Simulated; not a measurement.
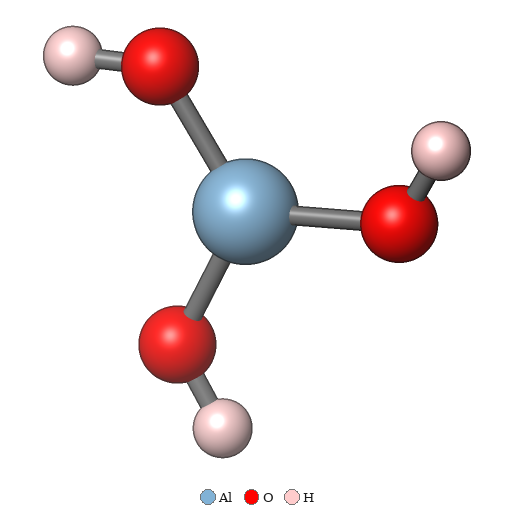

The picture comes from a calculation with the program.

The picture shows a molecular structure as a ball-and-stick model. Every bond is drawn as one stick, whatever its order.

What does the picture show?

It has 7 atoms: 1 aluminium, 3 hydrogen and 3 oxygen (AlH₃O₃). The point group is C3h. All atoms lie on one plane. Coordination: 1 Al trigonal planar; 3 O bent.

Run time: the PBE0-D4/def2-TZVP relaxation behind this (7 atoms in its input) took 9 s (wall time) on 4 threads of AMD EPYC 7R13. The host was shared, so the time is rough. The program was a development build.
